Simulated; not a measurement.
## Single-point calculation of Tm

Tm (P6₃/mmc, 2 atoms in the cell), computed with DFT PBE+U, spin-orbit coupling, plane waves, PAW, Ueff = 4 eV on Tm f.

The run did not end well. It belongs to a series of runs on one base structure; here: spin-orbit coupling, moments along [1, 1, 1].

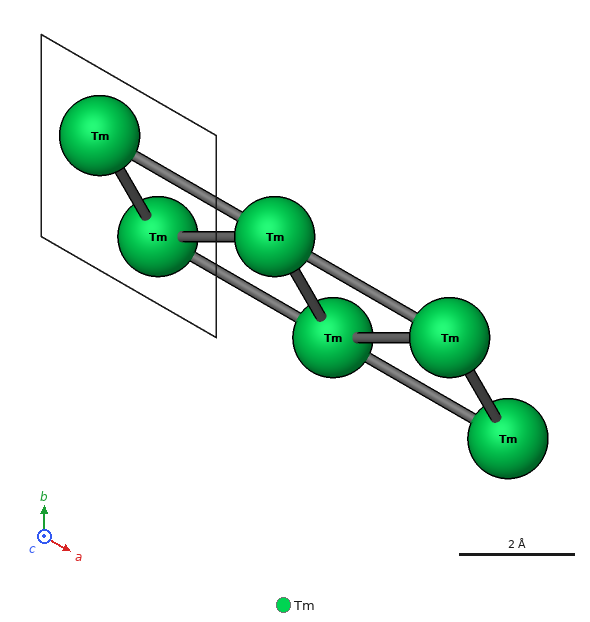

*The input geometry (ball-and-stick view of the cell of the calculation, repeated 3 × 1 × 1, along the c axis). An atom can appear more than once, as a periodic image.*

Near neighbours in the periodic cell (some may lie outside the picture): Tm has 12 Tm at 3.45 to 3.54 Å.

The input:
```yaml
crystal:
  lattice:
    - [3.5399990833, 0.0, 0.0]
    - [-1.7699995417, 3.0657291355, 0.0]
    - [0.0, 0.0, 5.5577985608]
  atoms:
    - { symbol: Tm, position: [0.3333333333, 0.6666666667, 0.75], spin: 1.14, spin_axis: [1.0, 1.0, 1.0] }
    - { symbol: Tm, position: [0.6666666667, 0.3333333333, 0.25], spin: 1.14, spin_axis: [1.0, 1.0, 1.0] }
basis:
  ecutwfc: 420
  ecutrho_ratio: 4
kpoints:
  mp_grid: { grid: [10, 10, 6] }
hamiltonian:
  xc: pbe
  hubbard: { sites: [{ species: Tm, l: f, u_eff: 4.0 }] }
scf:
  occupations: { method: gaussian, width: 0.05 }
  lower_state_search: "off"
  convergence: { dr2_threshold: 1.0e-09 }
output:
  forces: true
  stress: true
  eigenvalues: true
  populations: true
  hubbard: { sites: [{ species: Tm, l: f }] }
magnetization:
  noncollinear: true
  spin_orbit: true
checkpoint:
  read: start.run
  write: ck
  compress: false
  write_wavefunctions: false
  write_every: 100000
```

Machine: 4 threads of Arm Neoverse V1, 24 GiB of memory available, shared host.

Launched with:
```bash
dft run input.yaml --threads 4 --pin off --max-ram 9216MiB --backend cpu --events-out ev --progress --plain --runs-dir out
```

What the program printed:
```
Warning: output.stress: scf.convergence.dr2_threshold = 1e-9 eV is looser than the 2e-10 eV advised for a printed stress (1e-10 eV for each atom of the cell: 2). What an SCF threshold leaves in a stress goes as its square root, and in the free energy as the threshold itself, and one threshold admits the most on a small cell: of the crystals measured, under no hybrid functional and no lock of the moments, on runs that ended without the residual-converged pass, on stresses that held no estimate of that error, the worst erred by over 100 MPa in a component at 1e-7 eV an atom and by under 5 at 1e-10. Set scf.convergence.dr2_threshold to 2e-10 eV or tighter. The threshold is an SCF's pass mark: one that does not reach it within its budget of iterations ends unconverged, or closes short of it on a stop that the run arms, and scf.convergence.dr2_threshold's page says what that costs each kind of run
Warning: checkpoint.read: spin treatment differs: saved collinear, current noncollinear; the saved charge density seeds this run and the saved magnetisation is not carried: the magnetisation starts from this deck's starting moments; the saved density holds an absolute magnetisation of 2.2e0 μB; saved orbitals, DFT+U occupations, PAW projector densities and the kinetic-energy density are not carried
checkpoint.read: the saved state was converged on other pseudopotentials: Tm (saved Tm.paw, this run Tm.paw#standard-fr). This run starts from its density and magnetisation, put in terms of the run's own files where they differ, and converges on those files alone; saved orbitals are not used
Warning: checkpoint.read: this run does not keep the saved density whole: its symmetry group (2 unitary and 0 antiunitary operations, among those of the magnetic group BNS 2.4 as this input orients it) does not hold it: RMS lost 1.38e-2 e/Å³; density tolerance 1.0e-4; the SCF starts from the saved density, and no density that it builds holds that part; to read the state as it was made, give this input the starting moments and other settings that lowered the symmetry of the run that wrote it (that run's record.json, where it wrote one, keeps its input and symmetry notices), where this input takes them, or set crystal.symmetry.detect: false where this input takes that
Tm: projections on atomic orbitals take those of the free atom [Kr 4d10] 4f13 5s2 5p6 5d0 6s2, of charge +0.00 (hamiltonian.pseudopotentials.projection_atoms); the dataset's partial waves leave at most 2.3e-4 of an orbital's norm unspanned inside its sphere
band count auto-derived: 60, from the close of a first SCF at 56 (N_el = 46.0; filled up to band 46; 56 by the electrons, moments and atoms)
Engine: dft, aarch64-unknown-linux-gnu
Pseudopotentials: kind: paw_fr
Pseudopotential: Tm, paw_fr, valence charge 23, recommended cutoff 420 eV (normal), Tm.paw#standard-fr
Functional definition: PBE
  parameter kappa = 0.804
  parameter beta = 0.06672455060314922
  exchange = pbe_x(kappa = kappa, mu = beta*pi^2/3)
  correlation = pbe_c(beta = beta)
Crystal: 2 atoms, lattice volume = 60.317 Å³
Basis set: ecut = 420 eV, 1153 PW (Γ), exchange–correlation on 48×48×80 points (8 copies of the dense FFT grid, shifted against one another)
Bands: 56, of which v1, the nominal top of the filled ones, is band 46 counted from 1 (45 counted from 0)
Symmetry: 2 space group operations
Magnetic group: BNS 2.4 (UNI 4), of the structure as read, at distance tolerance 3.9e-5 Å
k-points: 304 of 600
Projection manifold: j_resolved (fully-relativistic pseudo-atomic orbitals)
Non-local potential: Tm, projectors of the file, l = 0: 3, l = 1: 4, l = 2: 4, l = 3: 6
PAW form: soft (Blöchl's): semilocal exchange-correlation on the pseudo side does not see the compensation charge
PAW one-centre angular grid: Tm, 590 points (default); XC on 64 Gauss nodes
Initial density: the charge density (read from a saved state, or passed on in memory by this solve's first SCF, by the result behind which a high-spin start is tried, by an earlier step or by the calling program), spin-split by the starting moments, if any
Starting moments: Σ|m| = 2.28 μB on 2 of 2 sites
Initial wavefunctions: pseudopotential atomic-orbital guess
Functional: x = pbe(κ = 0.804, μ = 0.2195149727645171), c = pbe(β = 0.06672455060314922)
SCF iter   1: F=—  HF=-25848.910486 eV  |F-HF|=—  |Δ(HF+E_count)|=         —  Δρ=8.13e-2  dr2=1.70e0  dr2_m=2.49e0  ethr=3.10e-3  |M|=2.68e0 ∫|m|=2.69e0 μB  |m|>n=0.0e0 m-floor=0.0e0 τ_xc=3.8e-16 mc-row=0.0e0  β_m=1.00  ⟨swp⟩=6.9  Hψ=88640  notcnv=0  defer=1
preconditioner: auto → Kerker (q_TF=auto, 2.608 Å⁻¹)  [metal: Δε(μ)=0.001 eV  Ē_g=8.664 eV  σ=0.050 eV  W_gap=0.01  n_scr=22 (ndim 8)  ℏωp=31.0 eV  f_vac=0.000  D(μ)=20.96/eV (n_scr^D=536)]
spin=Noncollinear: Kerker preconditioning applied to the charge; magnetization (m_x, m_y, m_z) channels mix plain (no charge-response kernel on spin).
SCF iter   2: F=—  HF=-25849.497216 eV  |F-HF|=—  |Δ(HF+E_count)|=   5.87e-1  Δρ=7.79e-2  dr2=1.56e0  dr2_m=4.66e-1  ethr=3.10e-3  |M|=2.04e0 ∫|m|=2.14e0 μB  |m|>n=0.0e0 m-floor=0.0e0 τ_xc=4.5e-4 mc-row=0.0e0  β_m=0.30  ⟨swp⟩=3.1  Hψ=38776  notcnv=0  defer=846
SCF iter   3: F=—  HF=-25850.374059 eV  |F-HF|=—  |Δ(HF+E_count)|=   8.77e-1  Δρ=3.11e-2  dr2=2.17e-1  dr2_m=1.82e-2  ethr=3.10e-3  |M|=2.31e0 ∫|m|=2.44e0 μB  |m|>n=0.0e0 m-floor=0.0e0 τ_xc=5.5e-4 mc-row=0.0e0  β_m=0.30  ⟨swp⟩=3.7  Hψ=32897  notcnv=0  defer=1017
SCF iter   4: F=—  HF=-25850.931016 eV  |F-HF|=—  |Δ(HF+E_count)|=   5.57e-1  Δρ=3.74e-2  dr2=3.19e-1  dr2_m=1.22e-2  ethr=4.72e-4  |M|=2.37e0 ∫|m|=2.49e0 μB  |m|>n=0.0e0 m-floor=0.0e0 τ_xc=7.1e-4 mc-row=0.0e0  β_m=0.30  ⟨swp⟩=5.2  Hψ=52904  notcnv=0  defer=1125
SCF iter   5: F=—  HF=-25851.102021 eV  |F-HF|=—  |Δ(HF+E_count)|=   1.71e-1  Δρ=1.30e-2  dr2=4.52e-2  dr2_m=4.26e-2  ethr=4.72e-4  |M|=2.21e0 ∫|m|=2.34e0 μB  |m|>n=0.0e0 m-floor=0.0e0 τ_xc=6.9e-4 mc-row=0.0e0  β_m=0.30  ⟨swp⟩=3.5  Hψ=37688  notcnv=0  defer=1161
SCF iter   6: F=—  HF=-25851.311070 eV  |F-HF|=—  |Δ(HF+E_count)|=   2.09e-1  Δρ=1.09e-2  dr2=4.09e-2  dr2_m=4.31e-2  ethr=9.82e-5  |M|=2.15e0 ∫|m|=2.30e0 μB  |m|>n=0.0e0 m-floor=0.0e0 τ_xc=6.6e-4 mc-row=0.0e0  β_m=0.30  ⟨swp⟩=4.2  Hψ=35166  notcnv=0  defer=1179
SCF iter   7: F=—  HF=-25851.427728 eV  |F-HF|=—  |Δ(HF+E_count)|=   1.17e-1  Δρ=1.13e-2  dr2=4.94e-2  dr2_m=3.68e-2  ethr=8.90e-5  |M|=2.12e0 ∫|m|=2.27e0 μB  |m|>n=0.0e0 m-floor=0.0e0 τ_xc=6.6e-4 mc-row=0.0e0  β_m=0.30  ⟨swp⟩=4.0  Hψ=23229  notcnv=0  defer=1242
SCF iter   8: F=—  HF=-25851.497664 eV  |F-HF|=—  |Δ(HF+E_count)|=   6.99e-2  Δρ=7.50e-3  dr2=2.27e-3  dr2_m=1.87e-2  ethr=8.90e-5  |M|=2.12e0 ∫|m|=2.28e0 μB  |m|>n=0.0e0 m-floor=0.0e0 τ_xc=6.9e-4 mc-row=0.0e0  β_m=0.30  ⟨swp⟩=3.2  Hψ=35357  notcnv=0  defer=1392
SCF iter   9: F=—  HF=-25851.550208 eV  |F-HF|=—  |Δ(HF+E_count)|=   5.25e-2  Δρ=6.75e-3  dr2=7.32e-4  dr2_m=1.38e-2  ethr=4.93e-6  |M|=2.10e0 ∫|m|=2.27e0 μB  |m|>n=0.0e0 m-floor=0.0e0 τ_xc=7.6e-4 mc-row=0.0e0  β_m=0.30  ⟨swp⟩=4.1  Hψ=41311  notcnv=0  defer=1394
SCF iter  10: F=—  HF=-25851.596611 eV  |F-HF|=—  |Δ(HF+E_count)|=   4.64e-2  Δρ=6.68e-3  dr2=3.79e-3  dr2_m=1.27e-2  ethr=1.59e-6  |M|=2.08e0 ∫|m|=2.26e0 μB  |m|>n=0.0e0 m-floor=0.0e0 τ_xc=8.4e-4 mc-row=0.0e0  β_m=0.30  ⟨swp⟩=5.0  Hψ=48440  notcnv=0  defer=1359
Mixer restart at iter 10: flushing history
spin-set hold released at iteration 10 (site moments contracting): the magnetisation degrees of freedom join the quasi-Newton model from the next iteration; the mixer history was flushed
SCF iter  11: F=—  HF=-25851.638566 eV  |F-HF|=—  |Δ(HF+E_count)|=   4.20e-2  Δρ=9.39e-3  dr2=2.62e-3  dr2_m=2.25e-2  ethr=1.59e-6  |M|=2.03e0 ∫|m|=2.22e0 μB  |m|>n=0.0e0 m-floor=0.0e0 τ_xc=9.4e-4 mc-row=0.0e0  β_m=0.65  ⟨swp⟩=4.5  Hψ=44334  notcnv=0  defer=1334
```

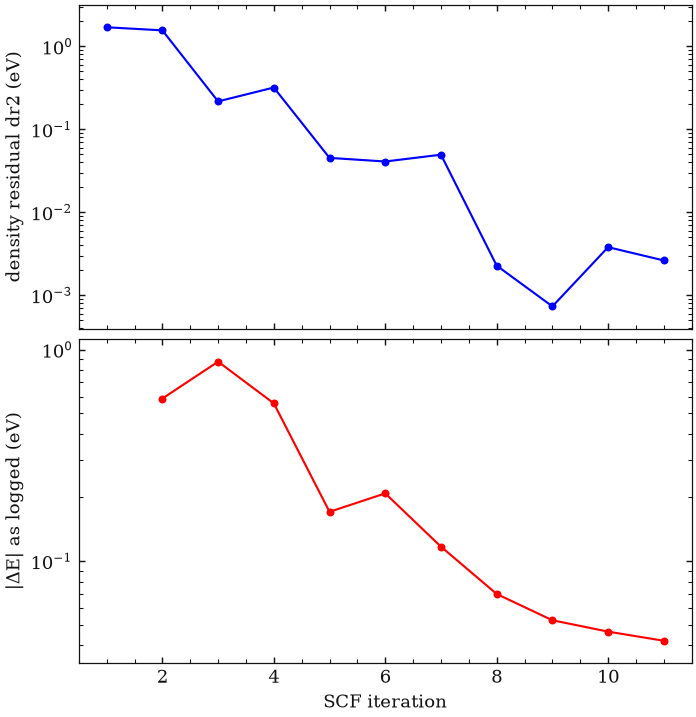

*Convergence of the self-consistent field: density residual dr2 and size of the energy change against the SCF iteration.*

The run ended after 11 iterations.

```
Error: SIGTERM received: cancelled by the caller after 11 completed SCF iterations
```

Outcome:

- outcome: stopped at the time limit
- space group (tolerance 0.01 Å): P6₃/mmc (194)
- wall time: 1.9 min (CPU time 7.6 min)
- peak memory: 2.6 GiB

Diagnosis:

The run was cut off by its time limit, so the output is incomplete. The program warns: the SCF threshold is looser than advised for the printed stress.
